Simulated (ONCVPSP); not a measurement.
# Pseudopotential generation, with input and output: P

Phosphorus (P, Z = 15), core [Ne], reference valence 3s1 3p4, valence charge 5. Level asked for: ONCV potential, PBE, scalar-relativistic, made with ONCVPSP 4.0.1.

## The input
```
# ATOM AND REFERENCE CONFIGURATION
# atsym  z   nc   nv     iexc    psfile
  P 15.00    3    2        4      upf
#
#   n    l    f
    1    0    2.00
    2    0    2.00
    2    1    6.00
    3    0    1.00
    3    1    4.00
#
# PSEUDOPOTENTIAL AND OPTIMIZATION
# lmax
    1
#
#   l,   rc,      ep,       ncon, nbas, qcut
    0    1.25    0.00    5    8    6.50
    1    2.05    0.00    4    7    3.80
#
# LOCAL POTENTIAL
# lloc, lpopt,  rc(5),   dvloc0
    4    5    0.80   -1.00
#
# VANDERBILT-KLEINMAN-BYLANDER PROJECTORs
# l, nproj, debl
    0    2    2.40
    1    2    0.50
#
# MODEL CORE CHARGE
# icmod, fcfact, rcfact
    2    0.55    1.10
#
# LOG DERIVATIVE ANALYSIS
# epsh1, epsh2, depsh
   -2.00    5.00    0.02
#
# OUTPUT GRID
# rlmax, drl
    6.00    0.01
#
# TEST CONFIGURATIONS
# ncnf
    4
# nvcnf
#   n    l    f
    2
    3    0    2.00
    3    1    3.00
#
    2
    3    0    2.00
    3    1    2.00
#
    2
    3    0    2.00
    3    1    1.00
#
    2
    3    0    2.00
    3    1    0.00
#
```

Hardware: 1 CPU thread, shared host.

Launched with:
```bash
oncvpsp.x < P.dat > P.out
```

## Output (extracts)
```
ONCVPSP  (Optimized Norm-Conservinng Vanderbilt PSeudopotential)
scalar-relativistic version 4.0.1

#   n    l    f        energy (Ha)
    1    0    2.00    -7.6649927E+01
    2    0    2.00    -6.4504988E+00
    2    1    6.00    -4.6310541E+00
    3    0    1.00    -5.3928213E-01
    3    1    4.00    -2.2312553E-01

Reference configufation results
  iterations    27
  all-electron total energy (Ha)   -3.41588520D+02

Begin loop to  construct optimized pseudo wave functions
and semi-local pseudopoentials for all angular momenta

   Wellstate for l =  0  n =  5
     eigenvalue =   1.8607
     asymptotic potential =   2.3607
     half-point radius =  3.8115

Calculating optimized projector #   1

 for l=   0

    Fraction of norm inside rc  0.178221
    Optimizing pswf for qcut=   6.49 a_B^-1,  ecut=  21.03 Ha
    Residual kinetic energy error=  5.69D-03 Ha
 ERROR pspot:  first pseudo wave function has node,          program will stop
 ERROR pspot: try changing psp parameters for this l
```

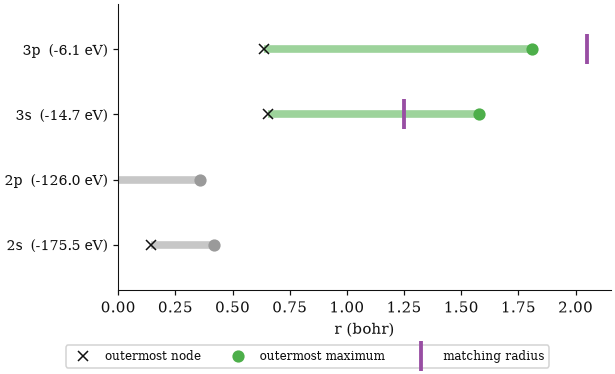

Fig. 1: Outer shells of the all-electron reference atom: each bar runs from the outermost node (or the nucleus) to the outermost maximum of u(r); the tick is the radius chosen for the pseudo-wave. Shells without a tick have no pseudo-wave of their own. Levels, nodes and maxima are from ld1.x, scalar-relativistic.

- Radii against the shells: 3s: 1.25 bohr, between node and maximum; 3p: 2.05 bohr, outside the maximum.

## Outcome

- outcome: ended with an error

## What went wrong

The generator stopped with the message “ERROR pspot: first pseudo wave function has node, program will stop”. In words: the optimised pseudo-wave of the first projector has a node, so the radial equation cannot be inverted for a potential. It was at work on the s channel when it stopped.

Time and hardware: the ONCVPSP run behind this lasted 0.31 s of wall time on one thread (processor not recorded).
